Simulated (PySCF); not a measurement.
**CH5O2Si: geometry relaxation**

System: CH5O2Si, multiplicity 2.
Method: PBE0-D3(BJ)/def2-SVP geometry optimisation, gas phase (PySCF 2.14.0).

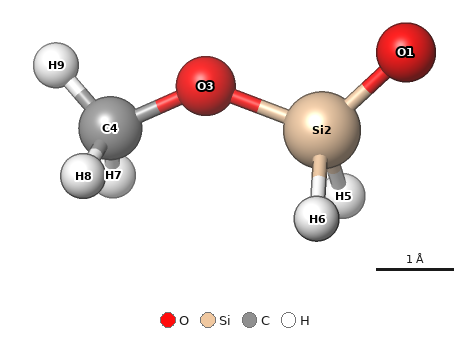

Figure 1. The structure as given in the input (ball-and-stick view, seen at a tilt; atoms are numbered from 1 in the order of the input). Bond lengths as drawn: C–H 1.09 Å, C–O 1.39 Å, H–Si 1.50 Å and O–Si 1.52 to 1.62 Å.

**The input**
```
{"job": {"xc": "PBE0", "basis": "def2-SVP", "d3": "d3bj", "grid": 1, "kind": "geom"}, "charge": 0, "multiplicity": 2}
O      1.646804    -0.819334     0.368723
Si     0.210983    -0.611016     0.838036
O     -0.874482    -0.185045    -0.292062
C     -2.235716     0.080946    -0.301745
H     -0.376196    -1.756404     1.606648
H      0.075655     0.379610     1.957732
H     -2.805243    -0.716234     0.185655
H     -2.450668     1.024069     0.210955
H     -2.559483     0.165484    -1.340814
```

The first line tells a small driver script what to run in PySCF; the rest is the geometry in Å.

Run as:
```bash
OMP_NUM_THREADS=1 python <driver script> task.json out
```

**Output**
```
step   0  E = -480.44013527  max force = 0.099509
step   1  E = -480.45742242  max force = 0.028402
step   2  E = -480.45904814  max force = 0.011587
step   3  E = -480.45954162  max force = 0.003311
step   4  E = -480.45950562  max force = 0.004672
step   5  E = -480.45961321  max force = 0.000370
step   6  E = -480.45962263  max force = 0.000319
optimisation converged
```

**Trajectory as extended XYZ (Å, eV, eV/Å), 7 frames, from step=0 to step=6**
```
9
Properties=species:S:1:pos:R:3:forces:R:3 step=0 energy=-13073.44198
O     1.6468   -0.8193    0.3687    4.4824  -0.6922  -1.2166
Si    0.2110   -0.6110    0.8380   -5.1170   0.7591   1.8250
O    -0.8745   -0.1850   -0.2921    0.1975   0.0492  -0.7978
C    -2.2357    0.0809   -0.3018    0.3381  -0.0196   0.1138
H    -0.3762   -1.7564    1.6066    0.2698  -0.5860  -0.0586
H     0.0757    0.3796    1.9577    0.5168   0.4083   0.1302
H    -2.8052   -0.7162    0.1857   -0.2845  -0.2442   0.1185
H    -2.4507    1.0241    0.2110   -0.1849   0.2921   0.1333
H    -2.5595    0.1655   -1.3408   -0.2182   0.0333  -0.2477
9
Properties=species:S:1:pos:R:3:forces:R:3 step=1 energy=-13073.91239
O     1.6501   -0.8230    0.4222    1.4605  -0.1966  -0.5897
Si    0.1222   -0.5957    0.8876   -1.1052   0.0748   1.0567
O    -0.8964   -0.1764   -0.3187   -0.0809   0.0645  -0.2477
C    -2.2681    0.0862   -0.3084   -0.0337   0.0000   0.0113
H    -0.2734   -1.8790    1.5593   -0.1155   0.0000  -0.1217
H     0.2576    0.4639    1.9487   -0.0932   0.0602  -0.1301
H    -2.8443   -0.7208    0.1786   -0.0119  -0.0198  -0.0042
H    -2.4986    1.0329    0.2110   -0.0037   0.0140   0.0079
H    -2.6167    0.1742   -1.3483   -0.0164   0.0029   0.0174
9
Properties=species:S:1:pos:R:3:forces:R:3 step=2 energy=-13073.95663
O     1.6762   -0.8367    0.4811    0.2502  -0.0701  -0.0351
Si    0.1049   -0.5983    0.9561   -0.4957   0.2697  -0.5958
O    -0.8554   -0.1689   -0.3298    0.1443  -0.0936   0.1815
C    -2.2336    0.0727   -0.3189    0.0235   0.0155   0.0494
H    -0.3816   -1.8867    1.5199    0.0093  -0.0555   0.1863
H     0.1874    0.5405    1.9129    0.0225  -0.0277   0.2177
H    -2.8032   -0.7448    0.1643    0.0202   0.0160  -0.0232
H    -2.4813    1.0161    0.2047    0.0044  -0.0431  -0.0109
H    -2.5888    0.1624   -1.3575    0.0213  -0.0112   0.0301
9
Properties=species:S:1:pos:R:3:forces:R:3 step=3 energy=-13073.97005
O     1.6879   -0.8052    0.4375   -0.0413   0.0150   0.0101
Si    0.1089   -0.5667    0.9194   -0.0211  -0.1702   0.0376
O    -0.8629   -0.1737   -0.3541   -0.0266   0.0653   0.0486
C    -2.2433    0.0610   -0.3099   -0.0069  -0.0191  -0.0277
H    -0.3397   -1.8619    1.5351    0.0495   0.0844  -0.0361
H     0.1747    0.5204    1.9465   -0.0082   0.0217  -0.0511
H    -2.7982   -0.7737    0.1589    0.0295   0.0078   0.0025
H    -2.4885    0.9878    0.2408    0.0133  -0.0130   0.0032
H    -2.6154    0.1716   -1.3396    0.0117   0.0083   0.0129
9
Properties=species:S:1:pos:R:3:forces:R:3 step=4 energy=-13073.96908
O     1.6804   -0.8308    0.4200   -0.0335  -0.0166  -0.0147
Si    0.1054   -0.5842    0.9079    0.1585   0.2402   0.1399
O    -0.8637   -0.1408   -0.3474   -0.0530  -0.0833  -0.0334
C    -2.2478    0.0634   -0.3021   -0.0074   0.0237  -0.0213
H    -0.3503   -1.8487    1.5554   -0.0656  -0.0656  -0.0398
H     0.2126    0.5268    1.9141    0.0094  -0.0765  -0.0412
H    -2.7836   -0.7844    0.1629   -0.0013  -0.0108   0.0020
H    -2.5086    0.9818    0.2547    0.0000  -0.0087   0.0119
H    -2.6216    0.1755   -1.3304   -0.0072  -0.0025  -0.0034
9
Properties=species:S:1:pos:R:3:forces:R:3 step=5 energy=-13073.97200
O     1.6860   -0.8085    0.4242    0.0047  -0.0015  -0.0190
Si    0.1114   -0.5658    0.9127    0.0177   0.0098  -0.0017
O    -0.8670   -0.1532   -0.3479    0.0007   0.0027  -0.0131
C    -2.2503    0.0546   -0.3015    0.0046  -0.0025   0.0110
H    -0.3362   -1.8497    1.5337   -0.0133  -0.0172   0.0110
H     0.1997    0.5352    1.9208   -0.0002   0.0119   0.0168
H    -2.7866   -0.7976    0.1554   -0.0039  -0.0073  -0.0024
H    -2.5100    0.9666    0.2661   -0.0060   0.0011   0.0035
H    -2.6240    0.1769   -1.3286   -0.0043   0.0029  -0.0060
9
Properties=species:S:1:pos:R:3:forces:R:3 step=6 energy=-13073.97226
O     1.6890   -0.8000    0.4127   -0.0106   0.0027  -0.0114
Si    0.1160   -0.5572    0.9077    0.0015  -0.0035   0.0164
O    -0.8683   -0.1464   -0.3495    0.0018   0.0054  -0.0012
C    -2.2536    0.0472   -0.2967   -0.0005  -0.0018   0.0002
H    -0.3328   -1.8411    1.5319    0.0032   0.0054  -0.0018
H     0.2062    0.5441    1.9173    0.0046  -0.0036  -0.0042
H    -2.7806   -0.8161    0.1506    0.0022  -0.0039  -0.0016
H    -2.5215    0.9496    0.2826   -0.0021  -0.0025   0.0022
H    -2.6314    0.1786   -1.3214   -0.0001   0.0018   0.0015
```

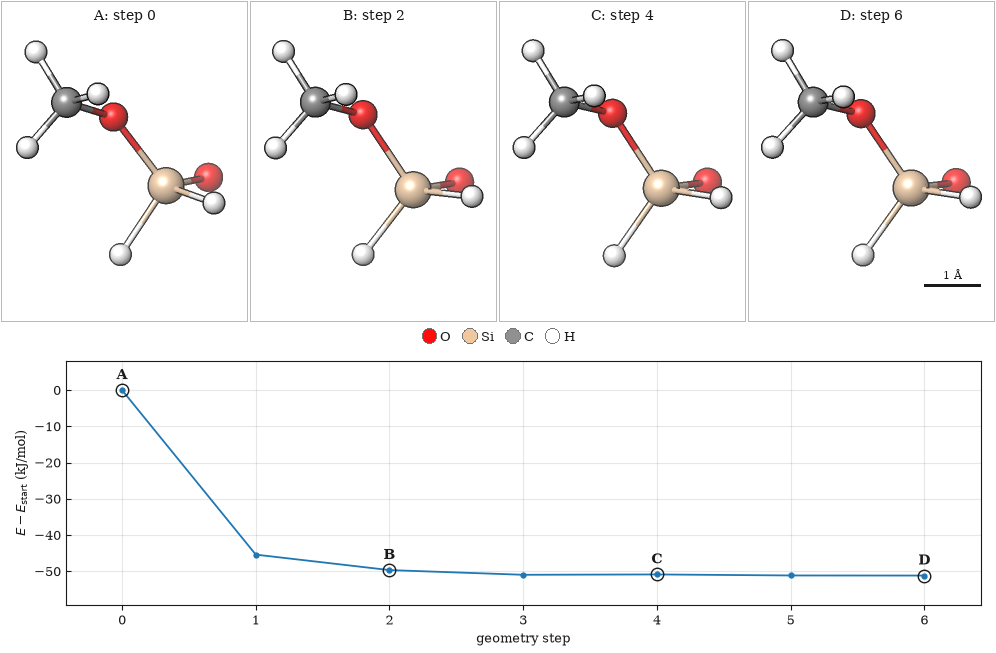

Figure 2. Frames of the relaxation (ball-and-stick view, seen at a tilt) above the curves, on which the letters mark them (steps are counted from 0).

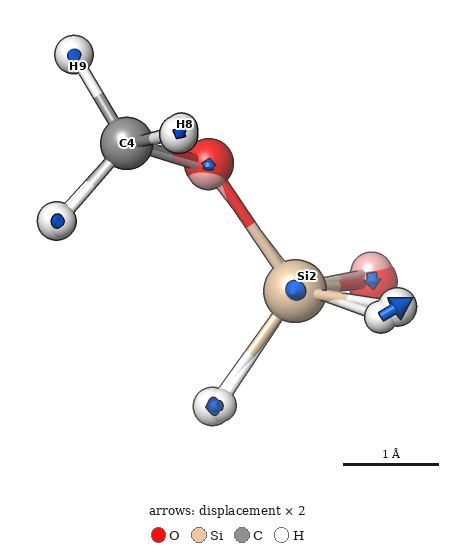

Figure 3. Start (faint) and end (solid) with the displacements as blue arrows, magnified 2 times (ball-and-stick view, seen at a tilt). The two geometries are laid on each other by the best rigid fit. The energy falls by 51.2 kJ/mol in 6 geometry steps. Largest force component: 5.1 eV/Å at the start, 0.016 eV/Å at the end. The largest move after the best rigid fit is that of H6, 0.21 Å. By element the largest moves are H 0.21 Å, Si 0.14 Å, O 0.10 Å, C 0.01 Å. Among the contacts that change: O1–Si2 1.525 → 1.667 Å, Si2–O3 1.624 → 1.649 Å, O3–C4 1.387 → 1.400 Å, C4–H7 1.094 → 1.106 Å. Among the angles that change: H5–Si2–H6 95.0° → 111.6°, O1–Si2–H6 113.9° → 104.5°, Si2–O3–C4 135.3° → 126.6°. (Atoms are counted from 1 in the order of the input.)

**Key numbers**

| quantity | value |
| --- | --- |
| outcome | converged |
| total energy | −480.459623 hartree |
| ⟨S²⟩ | 0.754 |
| dipole moment | 2.87 D |
| point group | C1 |
| hardware | 1 CPU thread, shared host |
| wall time | 21 s |
| peak memory | 0.79 GiB |

Hardware: one thread of AMD EPYC 7R43. The machine was shared with other jobs.
